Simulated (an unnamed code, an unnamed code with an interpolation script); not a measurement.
**G0W0 band structure of SiO2 (Cristobalite)**

G0W0 gives levels on a mesh alone; what do the bands of SiO2 (Cristobalite) look like between the points?

Method: LDA, Wannier functions and G0W0, plane waves, PAW, in the unnamed code.

The database entry behind the starting cell lists a temperature of 340 K, so it need not match the best structure at ambient conditions.

### Step 1. The structure

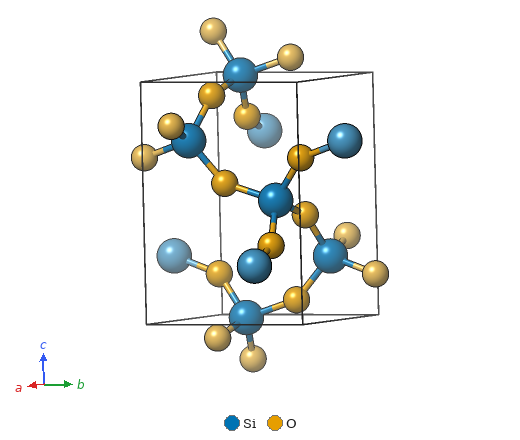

The starting structure, seen slightly off an axis (silicon blue, oxygen orange). Some periodic images of atoms are drawn too.

The cell and positions come from the Crystallography Open Database and are kept as given unless a step says otherwise.

### Step 2. LDA bands

Levels along a band path, at the cheap level, show where the edges lie and whether the meshes to come will hold them.

This step: DFT, LDA, plane waves, PAW; PAW set soft_1.

File input.yaml:

```yaml
crystal:
  lattice:
    - [4.982, 0.0, 0.0]
    - [0.0, 4.982, 0.0]
    - [0.0, 0.0, 6.963]
  atoms:
    - { symbol: Si, position: [0.29897, 0.29897, 0.0] }
    - { symbol: Si, position: [0.20103, 0.79897, 0.25] }
    - { symbol: Si, position: [0.70103, 0.70103, 0.5] }
    - { symbol: Si, position: [0.79897, 0.20103, 0.75] }
    - { symbol: O, position: [0.23989, 0.10347, 0.17813] }
    - { symbol: O, position: [0.39653, 0.73989, 0.42813] }
    - { symbol: O, position: [0.76011, 0.89653, 0.67813] }
    - { symbol: O, position: [0.60347, 0.26011, 0.92813] }
    - { symbol: O, position: [0.73989, 0.39653, 0.57187] }
    - { symbol: O, position: [0.89653, 0.76011, 0.32187] }
    - { symbol: O, position: [0.26011, 0.60347, 0.07187] }
    - { symbol: O, position: [0.10347, 0.23989, 0.82187] }
kpoints:
  mp_grid: { grid: [4, 4, 2] }
  band_path:
    path:
      - [[0.0, 0.0, 0.0], [0.0, 0.5, 0.0], [0.5, 0.5, 0.0], [0.0, 0.0, 0.0], [0.0, 0.0, 0.5], [0.0, 0.5, 0.5], [0.5, 0.5, 0.5], [0.0, 0.0, 0.5]]
      - [[0.0, 0.5, 0.0], [0.0, 0.5, 0.5]]
      - [[0.5, 0.5, 0.0], [0.5, 0.5, 0.5]]
    npoints: 10
hamiltonian:
  xc: lda
  pseudopotentials: { kind: paw, paw: { folder: soft_1 }, xc_functional: pbe }
scf:
  occupations: { method: fermi_dirac, width: 0.02 }
  n_extra_bands: 91
output:
  eigenvalues: true
  forces: true
  stress: true
  fatbands: true
  write_density: true
  write_potential: true
  elf: true
  volumetric_format: npy
```

The run is started by

```bash
$ dft run input.yaml --threads 3 --pin off --max-ram 92160MiB --backend cuda --events-out ev --progress --plain --runs-dir out --devices 1 --max-vram 13GiB
```

Numbers of over 12 decimals in the logs are rounded to 6 here.

Log:

```text
scf.n_extra_bands = 91 over 32 filled bands (N_el = 64.0): the run solves 123 bands
GPUs: using 1 of 1 available (devices: 1).
Engine: dft, x86_64-unknown-linux-gnu
Pseudopotentials: kind: paw
Pseudopotential: Si, paw, valence charge 4, recommended cutoff 420 eV (normal), soft_1/Si.paw
Pseudopotential: O, paw, valence charge 6, recommended cutoff 420 eV (normal), soft_1/O.paw
Functional definition: SPW92
  exchange = slater_x
  correlation = pw_c
device memory: the entry about to start is reckoned to put 5.9 GiB on a device that reports 19.1 GiB free (of which the cap on the GPU budget leaves the run 13.0 GiB)
GPU FFT provider: cuFFT
GPU libraries: cuBLAS 13.8.2, cuFFT 12.4.0, cuSOLVER 12.3.4
Crystal: 12 atoms, lattice volume = 172.824 Å³
Basis set: ecut = 420 eV, 3387 PW (Γ)
Bands: 123, of which v1, the nominal top of the filled ones, is band 32 counted from 1 (31 counted from 0)
Symmetry: 8 space group operations
Space group: P41212 (ITA 92), of the structure as read, at distance tolerance 5.6e-5 Å
k-points: 12 of 32
Non-local potential: Si, projectors of the file, l = 0: 2, l = 1: 2, l = 2: 1
Non-local potential: O, projectors of the file, l = 0: 2, l = 1: 2, l = 2: 1
PAW form: soft (Blöchl's): semilocal exchange-correlation on the pseudo side does not see the compensation charge
PAW frozen core: Si, regenerated for the run's functional, and the local potential with it (the file was generated under x = pbe(κ = 0.804, μ = 0.219515), c = pbe(β = 0.066725))
PAW frozen core: O, regenerated for the run's functional, and the local potential with it (the file was generated under x = pbe(κ = 0.804, μ = 0.219515), c = pbe(β = 0.066725))
PAW one-centre angular grid: Si, 110 points (default); XC on 64 Gauss nodes
PAW one-centre angular grid: O, 110 points (default); XC on 64 Gauss nodes
Initial density: superposition of atomic densities (chi_scale 0.1, normalization cell, long waves kept (reshape's long-wave potential 0.00 eV rms))
Initial wavefunctions: pseudopotential atomic-orbital guess
GPU buffer pool allocated for 62208 grid points (all kernels)
GPU transforms: local potential and band sums: pruned to the plane-wave sphere, on 36×36×48
Functional: x = slater, c = lda
SCF iter   1: F=—  HF=-6897.477655 eV  |F-HF|=—  |Δ(HF+E_count)|=         —  Δρ=1.20e-1  dr2=2.22e1  ethr=3.10e-3  ⟨swp⟩=6.1  Hψ=7982  notcnv=0  defer=549
preconditioner: auto → Resta (q_TF=auto, 2.312 Å⁻¹)  ε∞=1.5  [insulator: Δε(μ)=7.232 eV  Ē_g=30.952 eV  σ=0.020 eV  W_gap=1.00  n_scr=36 (ndim 8)  ℏωp=22.6 eV  f_vac=0.116  D(μ)=0.00/eV (n_scr^D=0)  ε∞_Penn≈1.5]
SCF iter   2: F=—  HF=-6891.206629 eV  |F-HF|=—  |Δ(HF+E_count)|=    6.27e0  Δρ=4.89e-2  dr2=1.50e0  ethr=3.10e-3  ⟨swp⟩=2.4  Hψ=2167  notcnv=0  defer=1020
SCF iter   3: F=—  HF=-6890.836358 eV  |F-HF|=—  |Δ(HF+E_count)|=   3.70e-1  Δρ=1.85e-2  dr2=3.06e-1  ethr=2.35e-3  ⟨swp⟩=2.0  Hψ=816  notcnv=0  defer=1020
SCF iter   4: F=—  HF=-6890.781616 eV  |F-HF|=—  |Δ(HF+E_count)|=   5.47e-2  Δρ=3.01e-3  dr2=8.47e-3  ethr=4.77e-4  ⟨swp⟩=2.8  Hψ=1165  notcnv=0  defer=1016
SCF iter   5: F=—  HF=-6890.781523 eV  |F-HF|=—  |Δ(HF+E_count)|=   9.30e-5  Δρ=2.92e-4  dr2=1.00e-4  ethr=1.32e-5  ⟨swp⟩=2.5  Hψ=1500  notcnv=0  defer=1014
SCF iter   6: F=—  HF=-6890.781560 eV  |F-HF|=—  |Δ(HF+E_count)|=   3.67e-5  Δρ=1.87e-5  dr2=8.79e-7  ethr=1.57e-7  ⟨swp⟩=2.2  Hψ=746  notcnv=0  defer=1014
SCF iter   7: F=—  HF=-6890.781777 eV  |F-HF|=—  |Δ(HF+E_count)|=   2.17e-4  Δρ=4.13e-6  dr2=2.10e-8  ethr=1.56e-10  ⟨swp⟩=22.4  Hψ=15758  notcnv=0
SCF iter   8: F=-6890.781777 eV  HF=-6890.781777 eV  |F-HF|=9.64e-11  |Δ(HF+E_count)|=  4.35e-10  Δρ=5.54e-7  dr2=3.67e-10  ethr=3.28e-11  ⟨swp⟩=6.8  Hψ=4143  notcnv=0
SCF 1 converged in 8 iterations: F = -6890.781777 eV  dr2 = 3.67e-10
[...]
device memory: the entry about to start is reckoned to put 4.9 GiB on a device that reports 19.1 GiB free (of which the cap on the GPU budget leaves the run 13.0 GiB)
NSCF: frozen V_eff on 93 k-points
SCF converged after 8 iterations
Free energy (F): -6890.781777 eV
Harris-Foulkes:  -6890.781777 eV  (|F-HF|=9.64e-11)
Internal energy: -6890.781777 eV  (E = F + TS)
E sigma→0 (E₀):  -6890.781777 eV
Fermi energy:    3.749642 eV
--- Per-component energies (eV) ---
  E_band       = -377.892931
  E_kinetic    = 1548.624748
  E_local      = -4519.511048  (includes V_loc(G=0)·N_el)
  E_nonlocal   = 529.742716
  E_hartree    = 1680.883943
  E_xc         = -790.350242
  E_vxc        = -920.763847  (∫ρ·V_xc dr)
  E_paw        = -3165.462040  (= ΣΔE_a)
  E_vpaw       = -377.760867  (= ΣTr[D̂ρ^β])
  E_aug_tail   = 0.006865  (compensation charges beyond the density's cutoff)
  E_ewald      = -2175.829413
  E_core_change = 1.112695  (= ΣΔE_core)
  E_smearing   = -0.000000  (= −TS)
  E_closure    = 0.000000  (closes the sum)
  Σ components = -6890.781777   (vs F -6890.781777, Δ=0.00e0)
--- Forces (eV/Å), atoms counted from 1 ---
  atom   1  Si     0.10749698     0.10749698     0.00000000
  atom   2  Si    -0.10749698     0.10749698    -0.00000000
  atom   3  Si    -0.10749698    -0.10749698     0.00000000
  atom   4  Si     0.10749698    -0.10749698    -0.00000000
  atom   5  O     -0.04210074    -0.09491221     0.10597382
  atom   6  O      0.09491221    -0.04210074     0.10597382
  atom   7  O      0.04210074     0.09491221     0.10597382
  atom   8  O     -0.09491221     0.04210074     0.10597382
  atom   9  O     -0.04210074     0.09491221    -0.10597382
  atom  10  O      0.09491221     0.04210074    -0.10597382
  atom  11  O      0.04210074    -0.09491221    -0.10597382
  atom  12  O     -0.09491221    -0.04210074    -0.10597382
  max |Σ_I F_I| component: 4.86e-17 eV/Å
--- Stress (GPa, compression-positive) ---
       -0.022675       0.000000      -0.000000
        0.000000      -0.022675      -0.000000
       -0.000000      -0.000000       0.512610
  P = ⅓ Tr σ = 0.1558 GPa (1.558 kbar)
--- Band table (eV; the first three rows and the last of 12) ---
  k-point 0: bands = [... 28 lower, 0.3263, 0.7216, 0.7216, 0.9895, 6.5098, 9.5953, 9.5953, 10.0235, ... 87 higher]
  k-point 1: bands = [... 28 lower, 0.4748, 0.4748, 0.5914, 0.5914, 7.7385, 7.7385, 10.2350, 10.2350, ... 87 higher]
  k-point 2: bands = [... 28 lower, 0.2650, 0.5142, 0.6620, 0.8028, 7.1321, 9.7322, 9.7660, 10.0624, ... 87 higher]
  k-point 11: bands = [... 28 lower, 0.3490, 0.3490, 0.3490, 0.3490, 10.0023, 10.0023, 10.0023, 10.0023, ... 87 higher]
```

Elapsed: 39 s, on 1 × NVIDIA H100 80GB HBM3 (shared by 6 runs) with 3 threads of AMD EPYC 7R13 (Zen 3), shared host; peak memory 1 GiB; 99 s of CPU time.

Numbers from this step:

```yaml
pressure: 0.1558 GPa
filled_bands: 32
gap: 5.520 eV
valence_top_at: Γ
conduction_bottom_at: Γ
least_direct_gap: 5.520 eV
```

The gap is direct, at Γ.

The electronic bands at the labelled points (eV, zero at the top of the highest nominally filled band):

```csv
point,band 29,band 30,band 31,band 32,band 33,band 34,band 35,band 36
Γ,-0.66,-0.27,-0.27,0.00,5.52,8.61,8.61,9.03
X,-0.66,-0.66,-0.47,-0.47,7.56,7.56,9.03,9.03
M,-0.60,-0.60,-0.56,-0.56,8.51,8.51,8.67,8.67
Γ,-0.66,-0.27,-0.27,0.00,5.52,8.61,8.61,9.03
Z,-0.51,-0.51,-0.40,-0.40,6.75,6.75,9.25,9.25
R,-0.95,-0.95,-0.16,-0.16,7.94,7.94,8.65,8.65
A,-0.64,-0.64,-0.64,-0.64,9.01,9.01,9.01,9.01
Z,-0.51,-0.51,-0.40,-0.40,6.75,6.75,9.25,9.25
jump to X,-0.66,-0.66,-0.47,-0.47,7.56,7.56,9.03,9.03
R,-0.95,-0.95,-0.16,-0.16,7.94,7.94,8.65,8.65
jump to M,-0.60,-0.60,-0.56,-0.56,8.51,8.51,8.67,8.67
A,-0.64,-0.64,-0.64,-0.64,9.01,9.01,9.01,9.01
```

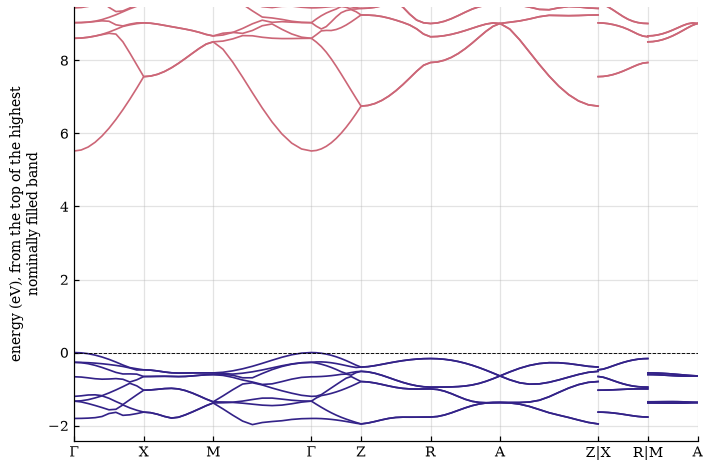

Electronic bands along the path; lines of filled and empty bands in two colours.

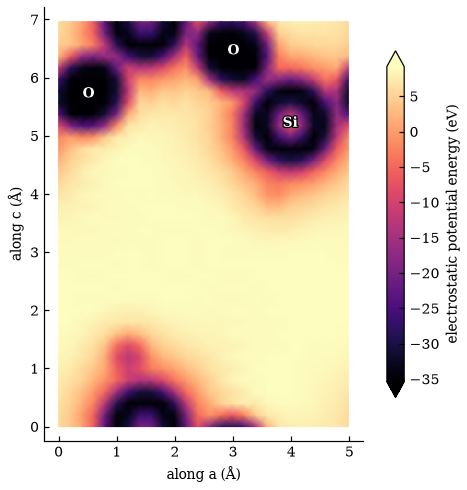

Electrostatic potential energy in the ac plane at fractional y = 0.240, with atoms of Si and O within 0.2 Å of it. With pseudopotentials it is smooth inside the atoms' cores, unlike the true potential.

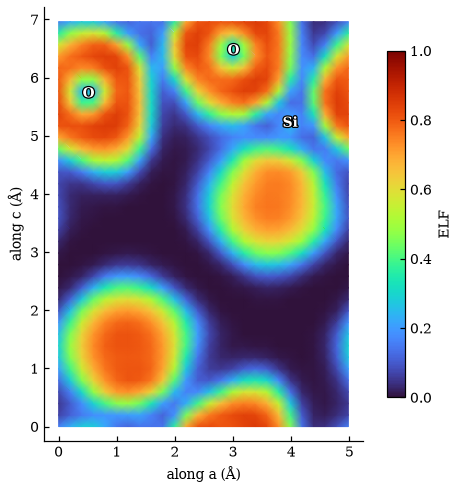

ELF in the ac plane at fractional y = 0.240, with atoms of Si and O within 0.2 Å of it. It is the smooth field of the valence electrons, not physical close to the nuclei.

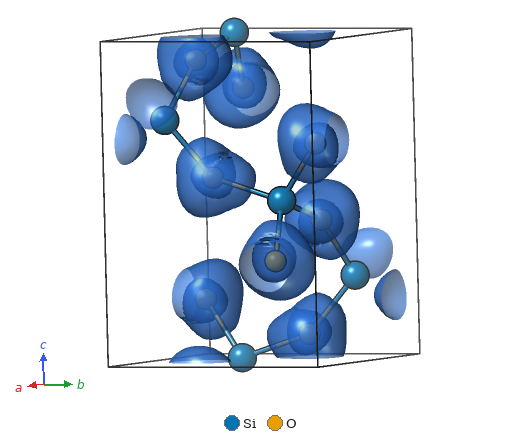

Surface of ELF = 0.78.

### Step 3. Wannier functions (O:2p Si:3s Si:3p) on 8×8×4

Localised functions give a small Hamiltonian that interpolates between mesh points at no cost.

This step: maximally localised Wannier functions, LDA, plane waves, PAW; PAW set soft_1.

input.yaml, the sections that differ from step 2:

```yaml
kpoints:
  mp_grid: { grid: [4, 4, 2] }
scf:
  occupations: { method: fixed }
  n_extra_bands: 91
output:
  wannier:
    kmesh: [8, 8, 4]
    projections:
      - { species: O, l: p, shell: 2 }
      - { species: Si, l: s, shell: 3 }
      - { species: Si, l: p, shell: 3 }
    minimise: true
    write_hr: true
    seedname: w
    conv_tol: 1.0e-06
    max_iter: 20000
    stability_check: false
    disentanglement:
      window: [-2.45, 17.57]
      frozen_window: [-2.45, 9.51]
      conv_tol: 1.0e-08
# crystal, hamiltonian: as in step 2
```

Log:

```text
[...]
GPUs: using 1 of 1 available (devices: 1).
[...]
GPU FFT provider: cuFFT
GPU libraries: cuBLAS 13.8.2, cuFFT 12.4.0, cuSOLVER 12.3.4
Crystal: 12 atoms, lattice volume = 172.824 Å³
Basis set: ecut = 420 eV, 3387 PW (Γ)
Bands: 123, of which v1, the nominal top of the filled ones, is band 32 counted from 1 (31 counted from 0)
Symmetry: 8 space group operations
[...]
k-points: 12 of 32
[...]
GPU buffer pool allocated for 62208 grid points (all kernels)
[...]
SCF iter   1: F=—  HF=-6897.478250 eV  |F-HF|=—  |Δ(HF+E_count)|=         —  Δρ=1.20e-1  dr2=2.22e1  ethr=3.10e-3  ⟨swp⟩=5.1  Hψ=5446  notcnv=0  defer=1047
[...]
SCF iter   7: F=-6890.781777 eV  HF=-6890.781777 eV  |F-HF|=7.25e-9  |Δ(HF+E_count)|=   7.05e-7  Δρ=4.29e-6  dr2=2.17e-8  ethr=1.56e-10  ⟨swp⟩=17.8  Hψ=14719  notcnv=0
SCF 1 converged in 7 iterations: F = -6890.781777 eV  dr2 = 2.17e-8
[...]
NSCF: frozen V_eff on 12 k-points
the band table was solved once the SCF had ended and its energy, with any forces and stress, was formed, with the checks that follow a solve (5823 applications of the Hamiltonian). They found nothing against the state; the energy, forces and stress were not computed again (output.eigenvalues in the input reference)
[...]
the Wannier pass solved 48 of the 256 points of its mesh, and has the states at the others by symmetry: states obtained by the crystal's operations at points that were solved too leave a residual of 5.39e-13 eV (read by the count's bands and the next), within 6.67e-6 eV
SCF converged after 7 iterations
Free energy (F): -6890.781777 eV
[...]
Internal energy: -6890.781777 eV  (E = F + TS)
E sigma→0 (E₀):  -6890.781777 eV
Fermi energy:    0.989490 eV
[...]
--- Band table (eV; the first three rows and the last of 12) ---
  k-point 0: bands = [... 28 lower, 0.3263, 0.7216, 0.7216, 0.9895, 6.5098, 9.5953, 9.5953, 10.0235, ... 87 higher]
  k-point 1: bands = [... 28 lower, 0.4748, 0.4748, 0.5914, 0.5914, 7.7385, 7.7385, 10.2349, 10.2349, ... 87 higher]
  k-point 2: bands = [... 28 lower, 0.2650, 0.5142, 0.6620, 0.8028, 7.1320, 9.7322, 9.7660, 10.0624, ... 87 higher]
  k-point 11: bands = [... 28 lower, 0.3490, 0.3490, 0.3490, 0.3490, 10.0023, 10.0023, 10.0023, 10.0023, ... 87 higher]
Wannier search: line search 1 of at most 20000: gauge-dependent spread (as the search counts it) 284.9638234 Å², largest recent change 4.1e1 Å² against conv_tol 1.0e-6 Å², 0 stops escaped
[...]
```

Wall time 94 s (1 × NVIDIA H100 80GB HBM3 (shared by 6 runs) with 3 threads); peak memory 1.4 GiB.

w.win, one line in 2:

```text
! dft wannier90 interface
! states of the run's bands (counted from 1): 1-60
num_wann  = 40
conv_tol = 1e-6
dis_win_min = -2.45
dis_froz_min = -2.45
dis_num_iter = 10000
guiding_centres = true

Ang
                      0.0                    4.982                      0.0
end unit_cell_cart
begin atoms_frac
Si                   0.20103                  0.79897                     0.25
Si                   0.79897                  0.20103                     0.75
O                    0.39653                  0.73989                  0.42813
O                    0.60347                  0.26011                  0.92813
O                    0.89653                  0.76011                  0.32187
O                    0.10347                  0.23989                  0.82187
```

Numbers from this step:

```
gauge-invariant spread     : 75.94 Å²
diagonal spread            : 0.07656 Å²
off-diagonal spread        : 10.42 Å²
total spread               : 86.44 Å²
least projectability       : 2.78e-9
localisation steps         : 1745
disentanglement steps      : 342
r.m.s. interpolation error : 2.80e-4 eV
r.m.s. error near the gap  : 2.74e-4 eV
```

Near the gap the model misses directly solved bands by 0.3 meV r.m.s. and by 3 meV at most in the window tested. This tests the starting bands, not the corrections carried with them.

Wannier functions, by row:

```csv
function,x (Å),y (Å),z (Å),spread (Å²),nearest atom,distance (Å)
1,1.203,0.508,1.247,0.986,O5,0.013
2,1.192,0.483,1.218,0.99,O5,0.04
3,-2.715,1.05,2.763,4.6,O5,1.937
4,1.983,3.694,2.988,0.986,O6,0.013
5,3.541,0.224,7.985,4.6,O8,1.937
6,2.008,3.683,2.959,0.99,O6,0.04
7,3.779,4.474,4.729,0.985,O7,0.013
8,3.79,4.499,4.7,0.99,O7,0.04
9,6.423,4.758,4.504,4.6,O6,1.937
10,2.999,1.288,6.47,0.986,O8,0.013
11,2.715,3.932,6.245,4.6,O7,1.937
12,2.974,1.299,6.44,0.99,O8,0.04
13,3.694,1.983,3.975,0.986,O9,0.013
14,3.683,2.008,4.004,0.99,O9,0.04
15,1.05,2.267,4.2,4.6,O12,1.937
16,4.474,3.779,2.234,0.986,O10,0.013
17,4.758,6.423,2.459,4.6,O9,1.937
18,4.499,3.79,2.263,0.99,O10,0.04
19,1.288,2.999,0.493,0.986,O11,0.013
20,1.299,2.974,0.523,0.99,O11,0.04
21,3.932,2.715,0.718,4.6,O10,1.937
22,0.508,1.203,5.716,0.986,O12,0.013
23,0.224,-1.441,5.941,4.6,O11,1.937
24,0.483,1.192,5.745,0.99,O12,0.04
25,1.598,2.1,-0.677,2.127,Si1,0.918
26,0.391,4.089,1.064,2.127,Si2,0.918
27,2.882,3.384,4.158,2.127,Si3,0.918
28,4.591,0.893,4.545,2.127,Si4,0.918
29,2.1,1.598,0.677,2.127,Si1,0.918
30,0.64,1.575,0.316,2.102,Si1,0.911
31,1.575,0.64,-0.316,2.102,Si1,0.911
32,0.893,4.591,2.418,2.127,Si2,0.918
33,1.851,4.066,1.424,2.102,Si2,0.911
34,0.916,3.131,2.057,2.102,Si2,0.911
35,3.384,2.882,2.804,2.127,Si3,0.918
36,4.342,3.407,3.798,2.102,Si3,0.911
37,3.407,4.342,3.165,2.102,Si3,0.911
38,4.089,0.391,5.899,2.127,Si4,0.918
39,3.131,0.916,4.906,2.102,Si4,0.911
40,4.066,1.851,5.539,2.102,Si4,0.911
```

Frozen up to 8.52 eV; above it the model need not follow the bands. The electronic bands at the labelled points (eV, zero at the valence-band top):

```csv
point,band 29,band 30,band 31,band 32,band 33,band 34,band 35,band 36
Γ,-0.66,-0.27,-0.27,0.00,5.52,8.61,8.61,9.03
X,-0.66,-0.66,-0.47,-0.47,7.56,7.56,9.03,9.03
M,-0.60,-0.60,-0.56,-0.56,8.51,8.51,8.67,8.67
Γ,-0.66,-0.27,-0.27,0.00,5.52,8.61,8.61,9.03
Z,-0.51,-0.51,-0.40,-0.40,6.75,6.75,9.25,9.25
R,-0.95,-0.95,-0.16,-0.16,7.94,7.94,8.65,8.65
A,-0.64,-0.64,-0.64,-0.64,9.02,9.02,9.02,9.02
Z,-0.51,-0.51,-0.40,-0.40,6.75,6.75,9.25,9.25
jump to X,-0.66,-0.66,-0.47,-0.47,7.56,7.56,9.03,9.03
R,-0.95,-0.95,-0.16,-0.16,7.94,7.94,8.65,8.65
jump to M,-0.60,-0.60,-0.56,-0.56,8.51,8.51,8.67,8.67
A,-0.64,-0.64,-0.64,-0.64,9.02,9.02,9.02,9.02
```

The same for Kohn-Sham, solved directly:

(Unchanged from step 2.)

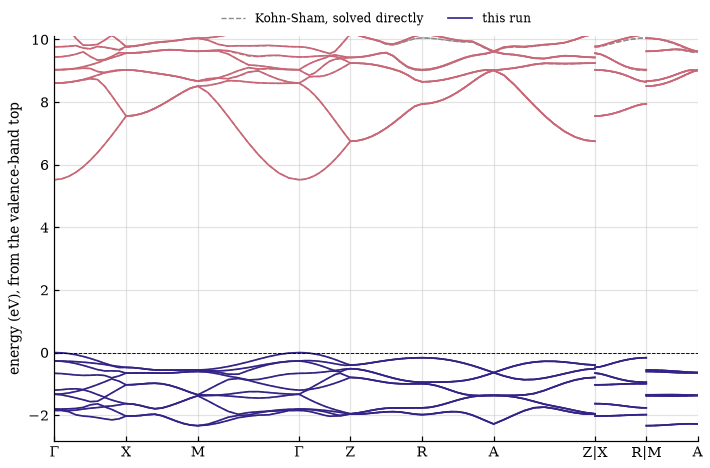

Electronic bands along the path; lines of filled and empty bands in two colours; dashed: Kohn-Sham, solved directly.

[end of part 1 of 2]

[Paths, hosts, dates, memory and timing lines, banners, echoed tables and standing remarks are left out of the program output.]

[Logs are printed without paths, hosts, clocks, repeated set-up lines and the standing remarks that a program may print on its own settings, such as how far it seeks lower states.]

[Runs of the session that timed out or met a known fault of the program may be left out.]

[Hosts, paths, dates, database ids (printed as entryN), source tags and the programs' standing remarks are cut or masked in the printed files.]
